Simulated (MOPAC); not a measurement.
# CH5NOSSi (SMILES [H]/N=C(\S)[SiH2]O) at PM6 (electric field (0, 0.1, 0.05) V/angstrom)

What is the electrostatic solvation energy at fixed shape (COSMO, chloroform) of CH5NOSSi at PM6 (electric field (0, 0.1, 0.05) V/angstrom)? 

Program for the calculation: MOPAC 23.2.5.

2 further runs of the same task are left out: 1 that didn't finish, 1 set aside as unsound or not needed.

### Step 1. The structure to begin with

CH5NOSSi has 10 atoms, charge 0, and is taken as a singlet. SMILES: `[H]/N=C(\S)[SiH2]O`. Geometry: relaxed at GFN2-xTB. This is one conformer, not always the lowest.

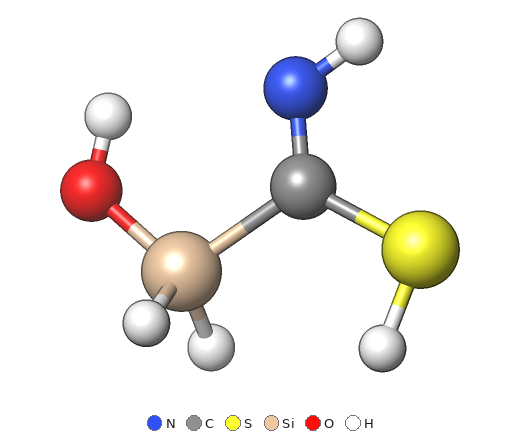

The structure, seen from a chosen angle (nitrogen blue, carbon grey, sulfur yellow, silicon light orange, oxygen red, hydrogen white).

### Step 2. The charge distribution at PM6 (electric field (0, 0.1, 0.05) V/angstrom)

Input file mol.sdf:

```

     RDKit          3D

 10  9  0  0  0  0  0  0  0  0999 V2000
    0.4118    1.6169   -0.3520 N   0  0  0  0  0  0  0  0  0  0  0  0
    0.6157    0.4777    0.1249 C   0  0  0  0  0  0  0  0  0  0  0  0
    2.1176    0.0115    0.9775 S   0  0  0  0  0  0  0  0  0  0  0  0
   -0.7738   -0.8109   -0.0867 Si  0  0  0  0  0  4  0  0  0  0  0  0
   -1.9633   -0.0728   -0.8872 O   0  0  0  0  0  0  0  0  0  0  0  0
    1.1379    2.3213   -0.2514 H   0  0  0  0  0  0  0  0  0  0  0  0
    1.7642   -1.2438    1.2368 H   0  0  0  0  0  0  0  0  0  0  0  0
   -0.2453   -1.9265   -0.8685 H   0  0  0  0  0  0  0  0  0  0  0  0
   -1.2234   -1.2172    1.2428 H   0  0  0  0  0  0  0  0  0  0  0  0
   -1.8416    0.8437   -1.1362 H   0  0  0  0  0  0  0  0  0  0  0  0
  2  1  2  0
  3  2  1  0
  4  2  1  0
  5  4  1  0
  6  1  1  0
  7  3  1  0
  8  4  1  0
  9  4  1  0
 10  5  1  0
M  END
$$$$
```

Input file ch5nossi.mop:

```
PM6 1SCF PI SUPER ENPART SCFCRT=1D-9 FIELD=(0,0.1,0.05) AUX(PRECISION=6) THREADS=1


N    0.000000  1    0.000000  1    0.000000  1     0   0   0
C    1.251713  1    0.000000  1    0.000000  1     1   0   0
S    1.788847  1  123.748382  1    0.000000  1     2   1   0
Si   1.906823  1  117.004300  1  180.003785  1     2   1   3
O    1.612607  1  106.456191  1    0.043094  1     4   2   1
H    1.016622  1  118.460597  1  359.971730  1     1   2   3
H    1.329626  1   96.652160  1  179.934863  1     3   2   1
H    1.461194  1  108.165388  1  118.841103  1     4   2   1
H    1.461092  1  108.130225  1  241.166764  1     4   2   1
H    0.957488  1  118.258444  1  359.835138  1     5   4   2
```

Launch:

```
obabel mol.sdf -omopin -xk "PM6 1SCF PI SUPER ENPART SCFCRT=1D-9 FIELD=(0,0.1,0.05) AUX(PRECISION=6) THREADS=1" -O ch5nossi.mop
mopac ch5nossi.mop
```

ch5nossi.out:

```text
MOPAC v23.2.5
PM6 CALCULATION RESULTS

 *  PM6        - The PM6 Hamiltonian to be used
 *  FIELD      - AN EXTERNAL ELECTRIC FIELD IS TO BE USED
 *  1SCF       - DO 1 SCF AND THEN STOP
 *  THREADS=1  - MULTI-THREADING NOT USED
 *  SCFCRT     - DEFAULT SCF CRITERION REPLACED BY   0.100E-08
 *  AUX        - OUTPUT AUXILIARY INFORMATION
 *  ENPART     - ENERGY TO BE PARTITIONED INTO COMPONENTS
 *  SUPER      - PRINT SUPERDELOCALIZABILITIES
 *  PI         - BONDS MATRIX, SPLIT INTO SIGMA-PI-DELL COMPONENTS, TO BE PRINTED
PM6 1SCF PI SUPER ENPART SCFCRT=1D-9 FIELD=(0,0.1,0.05) AUX(PRECISION=6) THREADS=1

  ATOM    CHEMICAL      BOND LENGTH      BOND ANGLE     TWIST ANGLE
 NUMBER    SYMBOL       (ANGSTROMS)      (DEGREES)       (DEGREES)
   (I)                     NA:I           NB:NA:I       NC:NB:NA:I       NA    NB    NC
     1       N          0.00000000  *    0.0000000  *    0.0000000  *     0     0     0
     2       C          1.25171300  *    0.0000000  *    0.0000000  *     1     0     0
     3       S          1.78884700  *  123.7483820  *    0.0000000  *     2     1     0
     4      Si          1.90682300  *  117.0043000  * -179.9962150  *     2     1     3
     5       O          1.61260700  *  106.4561910  *    0.0430940  *     4     2     1
     6       H          1.01662200  *  118.4605970  *   -0.0282700  *     1     2     3
     7       H          1.32962600  *   96.6521600  *  179.9348630  *     3     2     1
     8       H          1.46119400  *  108.1653880  *  118.8411030  *     4     2     1
     9       H          1.46109200  *  108.1302250  * -118.8332360  *     4     2     1
    10       H          0.95748800  *  118.2584440  *   -0.1648620  *     5     4     2

          CARTESIAN COORDINATES

    NO.       ATOM           X           Y           Z

     1         N          0.0000      0.0000      0.0000
     2         C          1.2517      0.0000      0.0000
     3         S          2.2455      1.4874      0.0000
     4        Si          2.1175     -1.6989     -0.0001
     5         O          0.9470     -2.8082     -0.0013
     6         H         -0.4845      0.8938      0.0004
     7         H          3.4292      0.8818      0.0015
     8         H          2.9211     -1.8006     -1.2163
     9         H          2.9206     -1.8000      1.2163
    10         H          0.0378     -2.5078      0.0006

           Empirical Formula: C H5 N O S Si  =    10 atoms

      MOLECULAR POINT GROUP   :   Cs

      RHF CALCULATION, NO. OF DOUBLY OCCUPIED LEVELS = 15

          THE ELECTRIC FIELD IS   0.00000   0.10000   0.05000 VOLTS/ANGSTROM

  SCF CRITERION =    0.1000E-08

 -------------------------------------------------------------------------------
 PM6 1SCF PI SUPER ENPART SCFCRT=1D-9 FIELD=(0,0.1,0.05) AUX(PRECISION=6) THREADS=1

     1SCF WAS SPECIFIED, SO BFGS WAS NOT USED
     SCF FIELD WAS ACHIEVED

                              PM6 CALCULATION

          FINAL HEAT OF FORMATION =        -52.24879 KCAL/MOL =    -218.60894 KJ/MOL

          COSMO AREA              =        134.59 SQUARE ANGSTROMS
          COSMO VOLUME            =        128.38 CUBIC ANGSTROMS

          IONIZATION POTENTIAL    =          9.542827 EV
          HOMO LUMO ENERGIES (EV) =         -9.543 -0.426
          NO. OF FILLED LEVELS    =         15
          MOLECULAR WEIGHT        =        107.2021         POINT GROUP:  Cs

          MOLECULAR DIMENSIONS (Angstroms)

            Atom       Atom       Distance
            H    10    H     7     4.79485
            H     6    H     8     4.48153
            H     9    H     8     2.34098

          SCF CALCULATIONS        =          1

          WALL-CLOCK TIME         =      0.023 SECONDS
          COMPUTATION TIME        =      0.023 SECONDS

  ATOM    CHEMICAL      BOND LENGTH      BOND ANGLE     TWIST ANGLE
 NUMBER    SYMBOL       (ANGSTROMS)      (DEGREES)       (DEGREES)
   (I)                     NA:I           NB:NA:I       NC:NB:NA:I       NA    NB    NC
     1       N          0.00000000  *    0.0000000  *    0.0000000  *     0     0     0
     2       C          1.25171300  *    0.0000000  *    0.0000000  *     1     0     0
     3       S          1.78884700  *  123.7483820  *    0.0000000  *     2     1     0
     4      Si          1.90682300  *  117.0043000  * -179.9962150  *     2     1     3
     5       O          1.61260700  *  106.4561910  *    0.0430940  *     4     2     1
     6       H          1.01662200  *  118.4605970  *   -0.0282700  *     1     2     3
     7       H          1.32962600  *   96.6521600  *  179.9348630  *     3     2     1
     8       H          1.46119400  *  108.1653880  *  118.8411030  *     4     2     1
     9       H          1.46109200  *  108.1302250  * -118.8332360  *     4     2     1
    10       H          0.95748800  *  118.2584440  *   -0.1648620  *     5     4     2

                             CARTESIAN COORDINATES

   1    N        0.000000000     0.000000000     0.000000000
   2    C        1.251713000     0.000000000     0.000000000
   3    S        2.245501142     1.487399986     0.000000000
   4   Si        2.117520032    -1.698926756    -0.000112232
   5    O        0.947011466    -2.808165011    -0.001348719
   6    H       -0.484475559     0.893758093     0.000440984
   7    H        3.429190459     0.881774157     0.001501415
   8    H        2.921068847    -1.800629617    -1.216275764
   9    H        2.920597092    -1.800038688     1.216289611
  10    H        0.037849603    -2.507824848     0.000591149

           Empirical Formula: C H5 N O S Si  =    10 atoms

      MOLECULAR POINT GROUP   :   Cs

                  EIGENVALUES
 -32.62648 -30.48715 -29.50128 -21.29748 -19.44808 -16.58232 -16.28052 -14.14375
 -13.64630 -13.30695 -13.13035 -12.16612 -11.17898  -9.68309  -9.54283  -0.42583
  -0.09594   0.04832   0.32220   0.69620   1.37054   1.38304   1.64633   1.84769
   1.95647   1.97339   2.14814   2.41920   3.36115   3.84153   4.23704   4.67759
   4.76751   5.62082   6.32856

           SUPERDELOCALIZABILITIES

 Mulliken electronegativity:        4.984329
 Parr & Pople absolute hardness:    4.558497
 Schuurmann MO shift alpha:        -4.984329

 Ehomo:                            -9.542827
 Elumo:                            -0.425832

  a   n        Dn(r)        De(r)   q(r) - Z(r)

  N   1    -0.338913    -0.570011    -5.395434
  C   2    -0.578587    -0.399243    -4.030496
  S   3    -1.821666    -0.846579    -6.314670
 Si   4    -2.326048    -0.281497    -2.748523
  O   5    -0.968080    -0.173519    -1.973712

 Total:    -6.033294    -2.270849

  a   n        piS(r)

  N   1    -0.186559
  C   2    -0.222271
  S   3    -0.172268
 Si   4    -0.291336
  O   5    -0.108117

 Total:    -0.980550

  a   n       homo-1         homo         lumo       lumo+1

  N   1    32.545429     9.813472     1.222008    29.255043
  C   2    17.043016     0.406008     8.072981    26.670136
  S   3    34.408810    89.585352    24.838233     5.409258
 Si   4     4.848380     0.101876    45.723609     8.270496
  O   5     4.477306     0.002865    42.382809     0.007576

              NET ATOMIC CHARGES AND DIPOLE CONTRIBUTIONS

  ATOM NO.   TYPE          CHARGE      No. of ELECS.   s-Pop       p-Pop       d-Pop
    1          N          -0.395434        5.3954     1.66739     3.72804
    2          C          -0.030496        4.0305     1.21051     2.81999
    3          S          -0.314670        6.3147     1.92312     4.26259     0.12896
    4         Si           0.452069        3.5479     1.12248     1.49708     0.92837
    5          O          -0.530566        6.5306     1.64622     4.88435
    6          H           0.224098        0.7759     0.77590
    7          H           0.194081        0.8059     0.80592
    8          H           0.014698        0.9853     0.98530
    9          H           0.006363        0.9936     0.99364
   10          H           0.379857        0.6201     0.62014
 DIPOLE           X         Y         Z       TOTAL
 POINT-CHG.     1.647    -1.754    -0.043     2.407
 HYBRID        -1.274     1.688     0.011     2.115
 SUM            0.373    -0.066    -0.031     0.380

          ATOMIC ORBITAL ELECTRON POPULATIONS

     Atom    s        px        py        pz      x^2-y^2     xz        z^2       yz        xy
    1  N   1.66739   1.16047   1.40019   1.16738
    2  C   1.21051   0.95948   1.00312   0.85739
    3  S   1.92312   1.07603   1.24218   1.94438   0.03155   0.00141   0.03215   0.00362   0.06023
    4 Si   1.12248   0.43614   0.35486   0.70608   0.16055   0.35949   0.15034   0.07058   0.18740
    5  O   1.64622   1.38466   1.70869   1.79100
    6  H   0.77590
    7  H   0.80592
    8  H   0.98530
    9  H   0.99364
   10  H   0.62014

          SIGMA-PI BOND-ORDER MATRIX

                 S-SIGMA    P-SIGMA      P-PI     S-SIGMA    P-SIGMA      P-PI
                  N  1       N  1       N  1       C  2       C  2       C  2
------------------------------------------------------------------------------
 S-SIGMA  N  1   0.426188
 P-SIGMA  N  1   0.000000   1.526447
   P-PI   N  1   0.000000   0.000000   1.064324
 S-SIGMA  C  2   0.027880   0.314984   0.013776   0.816640
 P-SIGMA  C  2   0.190891   0.435781   0.000803   0.000000   1.617779
   P-PI   C  2   0.000527   0.011831   0.976435   0.000000   0.000000   1.086945
 S-SIGMA  S  3   0.000280   0.002699   0.001403   0.004413   0.031628   0.000805
 P-SIGMA  S  3   0.010228   0.025367   0.007159   0.165662   0.620821   0.003971
   P-PI   S  3   0.005589   0.009000   0.048602   0.000028   0.001099   0.062193
 D-SIGMA  S  3   0.000000   0.000000   0.000000   0.000000   0.000000   0.000000
   D-PI   S  3   0.000000   0.000000   0.000000   0.000000   0.000000   0.000000
  D-DELL  S  3   0.000000   0.000000   0.000000   0.000000   0.000000   0.000000
 S-SIGMA Si  4   0.000011   0.000007   0.000002   0.059134   0.119010   0.000053
 P-SIGMA Si  4   0.002440   0.001625   0.000776   0.213473   0.192496   0.003309
   P-PI  Si  4   0.001236   0.001412   0.005904   0.000553   0.005072   0.018566
 D-SIGMA Si  4   0.000000   0.000000   0.000000   0.000000   0.000000   0.000000
   D-PI  Si  4   0.000000   0.000000   0.000000   0.000000   0.000000   0.000000
  D-DELL Si  4   0.000000   0.000000   0.000000   0.000000   0.000000   0.000000
 S-SIGMA  O  5   0.000229   0.000306   0.000291   0.000018   0.000685   0.000000
 P-SIGMA  O  5   0.001504   0.000442   0.000001   0.005322   0.003038   0.003146
   P-PI   O  5   0.000101   0.000043   0.000430   0.000035   0.000021   0.000125
 S-SIGMA  H  6   0.184329   0.717320   0.003189   0.002603   0.007868   0.002328
 S-SIGMA  H  7   0.000120   0.004611   0.001681   0.000402   0.000423   0.000187
 S-SIGMA  H  8   0.000322   0.000001   0.001775   0.004136   0.003894   0.001706
 S-SIGMA  H  9   0.000326   0.000001   0.001760   0.004217   0.004044   0.001703
 S-SIGMA  H 10   0.000176   0.001015   0.000340   0.000004   0.000203   0.000058

                 S-SIGMA    P-SIGMA      P-PI     D-SIGMA      D-PI      D-DELL
                  S  3       S  3       S  3       S  3       S  3       S  3
------------------------------------------------------------------------------
 S-SIGMA  S  3   0.095338
 P-SIGMA  S  3   0.000000   1.693377
   P-PI   S  3   0.000000   0.000000   0.145830
 D-SIGMA  S  3   0.000000   0.000000   0.000000   0.000000
   D-PI   S  3   0.000000   0.000000   0.000000   0.000000   0.000000
  D-DELL  S  3   0.000000   0.000000   0.000000   0.000000   0.000000   0.000000
 S-SIGMA Si  4   0.000039   0.003147   0.000010   0.000000   0.000000   0.000000
 P-SIGMA Si  4   0.000760   0.002484   0.002362   0.000000   0.000000   0.000000
   P-PI  Si  4   0.000112   0.010708   0.000510   0.000000   0.000000   0.000000
 D-SIGMA Si  4   0.000000   0.000000   0.000000   0.000000   0.000000   0.000000
   D-PI  Si  4   0.000000   0.000000   0.000000   0.000000   0.000000   0.000000
  D-DELL Si  4   0.000000   0.000000   0.000000   0.000000   0.000000   0.000000
 S-SIGMA  O  5   0.000027   0.000575   0.000269   0.000000   0.000000   0.000000
 P-SIGMA  O  5   0.000005   0.001425   0.000012   0.000000   0.000000   0.000000
   P-PI   O  5   0.000040   0.000009   0.000040   0.000000   0.000000   0.000000
 S-SIGMA  H  6   0.000100   0.003630   0.012406   0.000000   0.000000   0.000000
 S-SIGMA  H  7   0.053024   0.837468   0.000418   0.000000   0.000000   0.000000
 S-SIGMA  H  8   0.000001   0.000328   0.001634   0.000000   0.000000   0.000000
 S-SIGMA  H  9   0.000001   0.000335   0.001650   0.000000   0.000000   0.000000
 S-SIGMA  H 10   0.000001   0.000061   0.000008   0.000000   0.000000   0.000000

                 S-SIGMA    P-SIGMA      P-PI     D-SIGMA      D-PI      D-DELL
                 Si  4      Si  4      Si  4      Si  4      Si  4      Si  4
------------------------------------------------------------------------------
 S-SIGMA Si  4   0.949717
 P-SIGMA Si  4   0.000000   1.676492
   P-PI  Si  4   0.000000   0.000000   0.244158
 D-SIGMA Si  4   0.000000   0.000000   0.000000   0.000000
   D-PI  Si  4   0.000000   0.000000   0.000000   0.000000   0.000000
  D-DELL Si  4   0.000000   0.000000   0.000000   0.000000   0.000000   0.000000
 S-SIGMA  O  5   0.031219   0.235545   0.002815   0.000000   0.000000   0.000000
 P-SIGMA  O  5   0.103733   0.115039   0.009815   0.000000   0.000000   0.000000
   P-PI   O  5   0.000150   0.000774   0.172094   0.000000   0.000000   0.000000
 S-SIGMA  H  6   0.003015   0.005883   0.001129   0.000000   0.000000   0.000000
 S-SIGMA  H  7   0.000000   0.004840   0.000859   0.000000   0.000000   0.000000
 S-SIGMA  H  8   0.314585   0.445547   0.003958   0.000000   0.000000   0.000000
 S-SIGMA  H  9   0.313209   0.446651   0.004179   0.000000   0.000000   0.000000
 S-SIGMA  H 10   0.002392   0.002489   0.005235   0.000000   0.000000   0.000000

                 S-SIGMA    P-SIGMA      P-PI     S-SIGMA    S-SIGMA    S-SIGMA
                  O  5       O  5       O  5       H  6       H  7       H  8
------------------------------------------------------------------------------
 S-SIGMA  O  5   0.459763
 P-SIGMA  O  5   0.000000   0.885513
   P-PI   O  5   0.000000   0.000000   0.178525
 S-SIGMA  H  6   0.000031   0.000215   0.000104   0.944995
 S-SIGMA  H  7   0.000163   0.000012   0.000013   0.000017   0.904442
 S-SIGMA  H  8   0.001177   0.005448   0.001519   0.000409   0.000102   0.800892
 S-SIGMA  H  9   0.001187   0.005655   0.001536   0.000417   0.000103   0.011923
 S-SIGMA  H 10   0.185227   0.630702   0.001491   0.000003   0.000001   0.002428

                 S-SIGMA    S-SIGMA
                  H  9       H 10
------------------------------
 S-SIGMA  H  9   0.801300
 S-SIGMA  H 10   0.002403   0.834235

            For more detail of energy partitioning, add keyword 'LARGE'

                    Total contribution from hydrogen bonds:         0.000 disp.:    0.000 Tot:     0.000 kcal/mol

***  SUMMARY OF ENERGY PARTITION  ***
 ---------------------------------------
     ONE-CENTER TERMS

 ELECTRON-NUCLEAR  (ONE-ELECTRON)        -1345.8652 EV
 ELECTRON-ELECTRON (TWO-ELECTRON)          551.8264 EV

 TOTAL OF ONE-CENTER TERMS                -794.0388 EV
 ---------------------------------------
     TWO-CENTER TERMS

 RESONANCE ENERGY                         -119.1173 EV
 EXCHANGE ENERGY                           -45.9503 EV

 EXCHANGE + RESONANCE ENERGY:             -165.0677 EV

 ELECTRON-ELECTRON REPULSION              1827.8962 EV
 ELECTRON-NUCLEAR ATTRACTION             -3730.4861 EV
 NUCLEAR-NUCLEAR REPULSION                1951.9995 EV

 TOTAL ELECTROSTATIC INTERACTION            49.4096 EV

 GRAND TOTAL OF TWO-CENTER TERMS          -115.6581 EV
 ---------------------------------------
 ETOT (EONE + ETWO)                       -909.6968 EV

 *                    *
 * JOB ENDED NORMALLY *
 *                    *

 TOTAL JOB TIME:             0.04 SECONDS

 == MOPAC DONE ==
```

Wall time 0.06 s (1 thread of Arm Neoverse N1, shared host).

Atomic charges (e):

```
atom  program's own
  N1         -0.395
  C2         -0.030
  S3         -0.315
 Si4         +0.452
  O5         -0.531
  H6         +0.224
  H7         +0.194
  H8         +0.015
  H9         +0.006
 H10         +0.380
```

(Part 1 of 2 ends here.)
